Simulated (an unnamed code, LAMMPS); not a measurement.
# A frame of Li+ triflate in propylene carbonate and dimethoxyethane from 470 K (166 atoms): where an added charge goes, part 2 of 4

Does an extra electron or hole in a frame of Li+ triflate in propylene carbonate and dimethoxyethane from 470 K (166 atoms) stay spread out, or do the atoms trap it?

unnamed code; Kohn-Sham DFT, r2SCAN+D4, PAW (set soft_2), plane waves.

The cell: 42 C, 30 O, 84 H, 2 S, 6 F and 2 Li. The network of contacts between molecules at the start is that of the classical potential that made the cell. Only the Γ point is sampled, in a cell whose shortest periodic width is 13 Å. The liquid is relaxed first.

So far. Step 2 (Single point at the start): The r.m.s. force at the start is 1.2 eV/Å. Step 3 (Relaxation): The relaxation converged after 44 steps, 11.0 eV below its start, with a largest force component of 0.049 eV/Å.

### Step 4. Single point at the relaxed geometry

The electronic structure is read at the final geometry, in a run of its own.

Contents of input.yaml:

```yaml
crystal:
  lattice:
    - [12.83239, 0.0, 0.0]
    - [0.0, 12.83239, 0.0]
    - [0.0, 0.0, 12.83239]
  atoms:
    - { symbol: C, position: [0.95276, 0.858, 0.91924] }
    - { symbol: O, position: [0.05506, 0.81837, 0.93134] }
    - { symbol: C, position: [0.08119, 0.75034, 0.84789] }
    - { symbol: C, position: [0.18461, 0.69924, 0.87007] }
    - { symbol: O, position: [0.18257, 0.62832, 0.95532] }
    - { symbol: C, position: [0.13212, 0.53314, 0.93007] }
    [... 154 atom lines left out ...]
    - { symbol: C, position: [0.29299, 0.60201, 0.53699] }
    - { symbol: F, position: [0.27297, 0.52981, 0.46359] }
    - { symbol: F, position: [0.28675, 0.55571, 0.62993] }
    - { symbol: F, position: [0.39136, 0.63452, 0.52315] }
    - { symbol: Li, position: [0.67627, 0.41107, 0.00338] }
    - { symbol: Li, position: [0.96628, 0.71823, 0.52308] }
kpoints:
  mp_grid: { grid: [1, 1, 1] }
hamiltonian:
  xc: r2scan
  dispersion: d4
scf:
  occupations: { method: fixed }
output:
  forces: true
  stress: true
  populations: intrinsic
  dos:
    method: { smearing: { sigma: 0.1 } }
    de: 0.1
    projected: { site_lists: { C: [C], F: [F], H: [H], Li: [Li], O: [O] } }
  eigenvalues: true
  write_density: true
  write_potential: true
  volumetric_format: npy
```

Command:

```sh
> dft run input.yaml --threads 8 --pin off --max-ram 15872MiB --backend cpu --events-out ev --progress --plain --runs-dir out
```

Numbers of over 12 decimals in the logs are rounded to 6 here.

Output:

```text
[...]
Crystal: 166 atoms, lattice volume = 2113.113 Å³
Basis set: ecut = 500 eV, 53715 PW (Γ), exchange–correlation on 384×384×384 points (64 copies of the dense FFT grid, shifted against one another)
Bands: 412, of which v1, the nominal top of the filled ones, is band 246 counted from 1 (245 counted from 0)
Symmetry: 1 space group operations
[...]
k-points: 1
[...]
SCF iter   1: F=—  HF=-36044.425998 eV  |F-HF|=—  |Δ(HF+E_count)|=         —  Δρ=8.02e-3  dr2=1.32e0  dr2_τ=1.27e1  ethr=1.77e-3  ⟨swp⟩=5.0  Hψ=1548  notcnv=0  defer=164
[...]
SCF iter  11: F=-36043.000515 eV  HF=-36043.000515 eV  |F-HF|=1.46e-7  |Δ(HF+E_count)|=   8.75e-7  Δρ=1.12e-6  dr2=2.81e-8  dr2_τ=3.86e-9  ethr=2.03e-11  ⟨swp⟩=24.0  Hψ=4375  notcnv=0
SCF 1 converged in 11 iterations: F = -36043.000515 eV  dr2 = 2.81e-8
[...]
WARN: The output density's exchange-correlation potential varies sharply where the density is thin. Do not read a vacuum level from v_tot or v_xc, or from such a field of the output density. On a cell that repeats whose density bears no net charge and no dipole along the vacuum's axis use v_es (v_loc + v_h of the components); [...]
SCF converged after 11 iterations
Free energy (F): -36043.000515 eV
[...]
Internal energy: -36043.000515 eV  (E = F + TS)
E sigma→0 (E₀):  -36043.000515 eV
Fermi energy:    -1.566611 eV
[...]
--- Forces (eV/Å), atoms counted from 1 ---
  atom   1  C      0.00061021    -0.00191790     0.00119183
  atom   2  O      0.00189305    -0.00136279    -0.00831292
  atom   3  C      0.00059786     0.00699232     0.00447966
  atom   4  C     -0.00163385    -0.00408949     0.00045757
  atom   5  O     -0.00416918    -0.00631709    -0.00382005
  atom   6  C     -0.00095570    -0.00271160    -0.00074799
  atom   7  H      0.00049513    -0.00142027    -0.00142987
  atom   8  H      0.01339753     0.01692771    -0.00731185
  atom   9  H      0.00291168     0.00724940    -0.00280695
  atom  10  H     -0.00022238    -0.00003992    -0.00035631
  atom  11  H      0.00025298    -0.00200218    -0.00070891
  atom  12  H     -0.00029329    -0.00250623    -0.00085343
  atom  13  H     -0.00098125     0.00172753     0.00242035
  atom  14  H     -0.00705417     0.00523461     0.01160475
[...]
atom 165  Li     0.00490011    -0.00373249     0.00373764
  atom 166  Li    -0.00084567     0.00064362    -0.01021892
  max |Σ_I F_I| component: 2.95e-4 eV/Å
--- Stress (GPa, compression-positive) ---
       -0.309126       0.003141      -0.008867
        0.003142      -0.333147       0.017240
       -0.008869       0.017240      -0.407166
  P = ⅓ Tr σ = -0.3498 GPa (-3.498 kbar)
--- Band table (eV) ---
[...]
--- intrinsic populations: 166 sites ---
  site symbol       q [e]
     0      C      4.2893
     1      O      6.4136
     2      C      4.1155
[...]
165     Li      2.2312
  spilling = -0.000000 (of n_electrons = 492.000000)
```

Run time: 51 s. Hardware: 8 threads of Arm Neoverse V2, shared host; peak memory 5.8 GiB.

The program notes that the exchange-correlation potential is rough where the density is thin.

Numbers from this run:

```
free energy                                      : -36043.0005 eV
free energy per atom                             : -217.1265 eV/atom
SCF cycles                                       : 11
pressure                                         : -0.3498 GPa
r.m.s. force component                           : 0.0114 eV/Å
longest force                                    : 0.06269 eV/Å
Fermi energy                                     : -1.567 eV
gap (highest filled to lowest empty level) : 5.191 eV
```

Intrinsic-atomic-orbital charges by element and coordination:

```tsv
element	coordination	atoms	mean charge (e)	spread	least	most
C	all	42	-0.0802	0.346	-0.548	0.731
C	3	4	0.717	0.0085	0.707	0.731
C	4	38	-0.164	0.242	-0.548	0.609
F	all	6	-0.291	0.0049	-0.296	-0.281
H	all	84	0.177	0.0179	0.133	0.215
Li	all	2	0.773	0.0045	0.769	0.778
O	all	30	-0.531	0.225	-0.997	-0.341
O	1	7	-0.768	0.216	-0.959	-0.511
O	2	18	-0.464	0.193	-0.997	-0.341
O	3	5	-0.444	0.0069	-0.453	-0.435
S	all	2	2.30	0.001	2.30	2.30
```

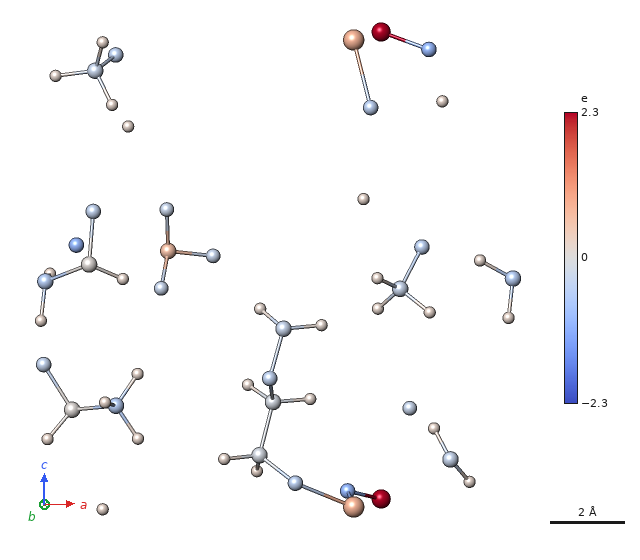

Atoms coloured by intrinsic-atomic-orbital charge. Drawn is a slice 4 Å thick, seen along the normal of the ac plane. Bonds to atoms that aren't drawn are left out.

Density of states as counts of states in windows of 1 eV (from the Fermi level), total and the larger projections:

```tsv
from (eV)	to (eV)	total	O p	C p	H s	F p	C s
-14	-13	8.1	0.8	0.5	0.9	1.4	3.1
-13	-12	18.9	3.5	1.8	4.5	0.1	8.3
-12	-11	12.2	0.9	1.7	3.7	0.0	4.6
-11	-10	15.2	3.1	3.5	2.3	1.5	2.9
-10	-9	25.8	4.2	6.1	3.1	5.7	3.5
-9	-8	6.9	2.3	2.0	0.5	0.6	0.1
-8	-7	24.3	7.7	10.7	3.7	0.1	0.5
-7	-6	47.3	14.3	18.5	6.0	5.0	0.9
-6	-5	60.8	18.0	19.4	8.2	10.3	0.5
-5	-4	38.0	4.8	17.5	8.2	6.4	0.2
-4	-3	47.6	15.1	19.6	11.0	0.1	0.2
-3	-2	35.2	20.6	7.4	5.0	0.2	0.1
-2	-1	38.8	28.2	4.6	3.9	0.7	0.4
-1	0	19.7	14.7	1.8	2.7	0.0	0.1
0	1	1.3	0.9	0.2	0.2	0.0	0.0
1	5	0.0	0.0	0.0	0.0	0.0	0.0
```

With fixed occupations the program's Fermi level is the highest filled level; weight inside the gap is the broadening of levels at its edges.

Between -26 and -14 eV lie 76 more states.

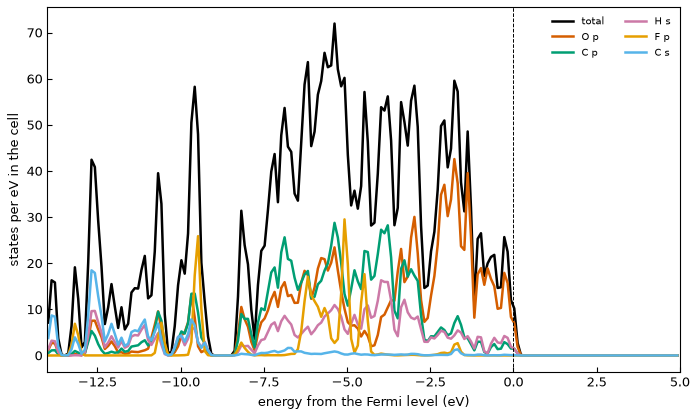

Total and projected density of states, with the broadening of the input.

Not all projections were asked for or kept, so they needn't add up to the total.

The levels nearest the highest filled one (over half full), pooled over k-points and spins:

```tsv
level less the highest filled one (eV)	occupation
-0.597	2
-0.440	2
-0.275	2
-0.244	2
-0.176	2
0	2
5.19	0
5.55	0
5.64	0
5.72	0
5.81	0
5.81	0
```

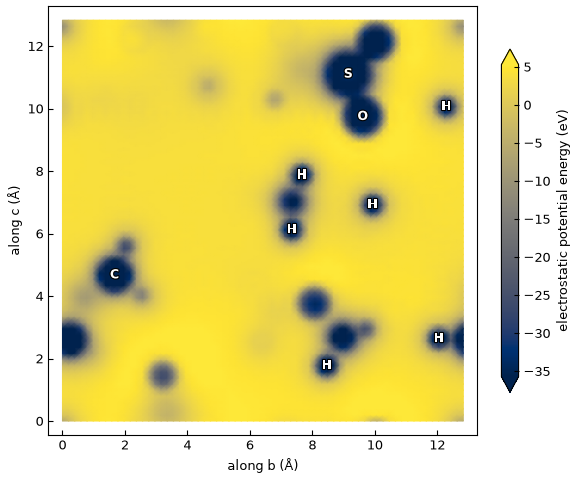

Electrostatic potential energy in the bc plane at fractional x = 0.217, with atoms of H and C and S and O within 0.2 Å of it. With pseudopotentials it is smooth inside the atoms' cores, unlike the true potential. The map starts off the cell's origin, so that atoms lie inside it.

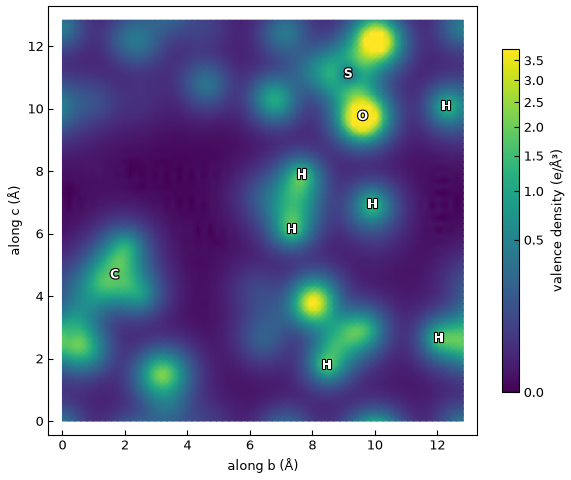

Valence density in the bc plane at fractional x = 0.217, with atoms of H and C and S and O within 0.2 Å of it. It is the smooth field of the valence electrons, not physical close to the nuclei. The map starts off the cell's origin, so that atoms lie inside it. The colour scale is stretched toward low values.

The highest filled and lowest empty levels differ by 5.19 eV (at Γ alone); a semilocal functional tends to put such gaps too low. In a disordered cell it changes from sample to sample and from frame to frame. Mean intrinsic-atomic-orbital charges: C -0.08, F -0.29, H +0.18, Li +0.77, O -0.53, S +2.30 e.

### Step 5. An extra electron, atoms held

The electron count changes by one with the atoms held: a vertical process, on a uniform background, with spin and a narrow Fermi–Dirac smearing. Its energy against the neutral cell hangs on the program's zero of potential.

Contents of input.yaml:

```yaml
crystal:
  lattice:
    - [12.83239, 0.0, 0.0]
    - [0.0, 12.83239, 0.0]
    - [0.0, 0.0, 12.83239]
  atoms:
    [... the 166 atom lines of step 4 ...]
total_charge: -1
kpoints:
  mp_grid: { grid: [1, 1, 1] }
hamiltonian:
  xc: r2scan
  dispersion: d4
scf:
  occupations: { method: fermi_dirac, width: 0.01 }
  lower_state_search: "off"
output:
  forces: true
  stress: true
  populations: true
  dos:
    method: { smearing: { sigma: 0.08 } }
    de: 0.1
    projected: { site_lists: { C: [C], F: [F], H: [H], Li: [Li], O: [O] } }
  eigenvalues: true
  write_density: true
  write_potential: true
  volumetric_format: npy
magnetization:
  spin_polarized: true
  initial_magnetization: 1
```

Output:

```text
[...]
Crystal: 166 atoms, lattice volume = 2113.113 Å³
Basis set: ecut = 500 eV, 53715 PW (Γ), exchange–correlation on 384×384×384 points (64 copies of the dense FFT grid, shifted against one another)
Bands: 413, of which v1, the nominal top of the filled ones, is band 247 counted from 1 (246 counted from 0)
Symmetry: 1 space group operations
[...]
k-points: 1
[... 17 lines on functional and potentials left out ...]
Starting moments: Σ|m| = 1 μB on 166 of 166 sites
[...]
SCF iter   1: F=-35944.997306 eV  HF=-36122.226167 eV  |F-HF|=1.77e2  |Δ(HF+E_count)|=         —  Δρ=5.44e-2 (↑5.42e-2 ↓5.44e-2)  dr2=2.66e2  dr2_τ=6.37e0  dr2_m=4.61e-2  M=1.000 μB ∫|m|=1.040 μB  β_m=1.00  ethr=3.10e-3  ⟨swp⟩=5.0  Hψ=3438  notcnv=0  defer=222
[...]
spin=Collinear: Resta preconditioning applied to the charge; magnetization (m = ρ↑ − ρ↓) channel mixes plain (no charge-response kernel on spin).
SCF iter   2: F=-36016.960614 eV  HF=-36062.840906 eV  |F-HF|=4.59e1  |Δ(HF+E_count)|=         —  Δρ=3.32e-2 (↑3.32e-2 ↓3.31e-2)  dr2=8.76e1  dr2_τ=8.25e-1  dr2_m=3.01e-2  M=0.764 μB ∫|m|=0.870 μB  β_m=0.30  ethr=3.10e-3  ⟨swp⟩=3.0  Hψ=1471  notcnv=0  defer=317
[...]
SCF iter   8: F=-36039.684399 eV  HF=-36039.673585 eV  |F-HF|=1.08e-2  |Δ(HF+E_count)|=   3.67e-2  Δρ=2.91e-4 (↑2.91e-4 ↓2.78e-4)  dr2=1.99e-3  dr2_τ=4.12e-5  dr2_m=1.11e-3  M=1.000 μB ∫|m|=1.069 μB  β_m=1.20  ethr=3.92e-6  ⟨swp⟩=5.0  Hψ=981  notcnv=0  defer=317
[...]
spin-set hold released at iteration 8 (site moments contracting): the magnetisation degrees of freedom join the quasi-Newton model from the next iteration; the mixer history was flushed
SCF iter   9: F=-36039.686536 eV  HF=-36039.683632 eV  |F-HF|=2.90e-3  |Δ(HF+E_count)|=   1.00e-2  Δρ=1.55e-4 (↑1.55e-4 ↓1.20e-4)  dr2=6.14e-3  dr2_τ=1.46e-5  dr2_m=6.51e-5  M=1.000 μB ∫|m|=1.064 μB  β_m=1.20  ethr=4.03e-7  ⟨swp⟩=6.0  Hψ=1638  notcnv=0  defer=317  κ⁻¹=1.0e0(r=1)
[...]
SCF iter  27: F=-36039.691542 eV  HF=-36039.691543 eV  |F-HF|=5.25e-7  |Δ(HF+E_count)|=   4.04e-6  Δρ=1.64e-7 (↑1.64e-7 ↓1.41e-7)  dr2=4.03e-9  dr2_τ=2.61e-11  dr2_m=1.05e-10  M=1.000 μB ∫|m|=1.057 μB  ethr=5.13e-12  ⟨swp⟩=11.0  Hψ=6341  notcnv=0
SCF 1 converged in 27 iterations: F = -36039.691542 eV  dr2 = 4.03e-9
[...]
WARN: The input density's exchange-correlation potential varies sharply where the density is thin. Do not read a vacuum level from v_tot or v_xc, or from such a field of the output density. On a cell that repeats whose density bears no net charge and no dipole along the vacuum's axis use v_es (v_loc + v_h of the components); [...]
this state was not tested for a lower state beside it, because the mixer in use, unlike msr1, does not test its closes by its own steps (another_mixer; see scf.mixing.algorithm and scf.lower_state_search)
SCF converged after 27 iterations
Magnetization: 1.0000 μB (247.0000 up, 246.0000 down)
Absolute magnetization: 1.0584 μB (∫|ρ↑−ρ↓|, with the PAW one-centre terms)
[...]
Per-site moments (μB) at R_I (Å): [(0.000190842, 0.449605), (0.000126825, 0.584245), (5.545481947108595e-5, 0.452526), (0.000277335, 0.450401), (-0.000135303, 0.585676), [...]
Free energy (F): -36039.691542 eV
[...]
Internal energy: -36039.691542 eV  (E = F + TS)
E sigma→0 (E₀):  -36039.691542 eV
Entropy (-TS):   -0.000000 eV (-0.000 meV/atom)
Fermi energy:    3.320833 eV
[...]
--- Forces (eV/Å), atoms counted from 1 ---
  atom   1  C     -0.00092172     0.00022608    -0.00090409
  atom   2  O     -0.00664081    -0.00109905    -0.01638520
  atom   3  C      0.00347654    -0.00154350    -0.00241628
  atom   4  C     -0.00022268    -0.00636513     0.00141365
  atom   5  O     -0.02798105    -0.00688601    -0.02929815
  atom   6  C      0.01036803     0.00910007     0.00208747
  atom   7  H     -0.00046198    -0.00660827    -0.00127639
  atom   8  H      0.01301699     0.02317298    -0.00709264
  atom   9  H      0.00044094     0.00310669    -0.00182552
  atom  10  H     -0.00095870    -0.00434029     0.00069505
  atom  11  H      0.00010468     0.00497007    -0.00334258
  atom  12  H      0.00418545    -0.00857674    -0.00560940
  atom  13  H      0.00464033     0.01005188     0.00560016
  atom  14  H     -0.00364200     0.00490236     0.01101234
[...]
atom 165  Li    -0.03241546    -0.00138505     0.02944890
  atom 166  Li    -0.03947946    -0.00607010    -0.02341203
  max |Σ_I F_I| component: 1.40e-4 eV/Å
--- Stress (GPa, compression-positive) ---
       -0.330300       0.016897      -0.003851
        0.016899      -0.391398      -0.000272
       -0.003853      -0.000271      -0.449776
  P = ⅓ Tr σ = -0.3905 GPa (-3.905 kbar)
--- Band table (eV) ---
[...]
--- Löwdin populations: 166 sites ---
  site symbol       q [e]    m [muB]
     0      C      4.2190     0.0008
     1      O      6.3659     0.0002
     2      C      4.0541     0.0004
[...]
165     Li      2.2392     0.0096
  spilling = 0.015464 (of n_electrons = 493.000000)
```

Run time: 4.5 min. Hardware: 8 threads; peak memory 8.4 GiB.

The program notes that the stability of the SCF solution was not settled.

An extra electron, atoms held: the energy stands 3.31 eV above that of the reference, with a moment of 1.00 μB.

The levels nearest the highest filled one (over half full), pooled over k-points and spins:

```tsv
level less the highest filled one (eV)	occupation
-5.06	1
-4.80	1
-4.80	1
0	1
0.314	0
0.330	0
0.548	0
0.690	0
```

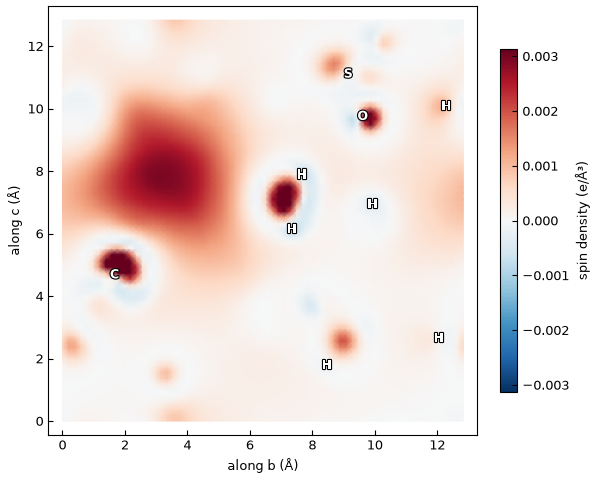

Spin density in the bc plane at fractional x = 0.217, with atoms of H and C and S and O within 0.2 Å of it. The map starts off the cell's origin, so that atoms lie inside it.

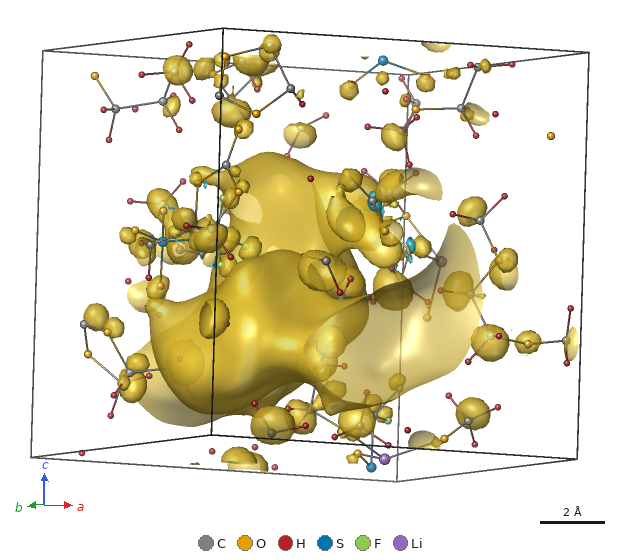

Surfaces of spin density = ±0.0012 e/Å³, which hold about 50 % of the integral of its size. The two colours are the two signs. Bonds to atoms that aren't drawn are left out.

(Part 2 of 4 ends here.)

[Logs are printed without paths, hosts, clocks, repeated set-up lines and the standing remarks that a program may print on its own settings, such as how far it seeks lower states.]

[Hosts, paths, dates, database ids (printed as entryN), source tags and the programs' standing remarks are cut or masked in the printed files.]
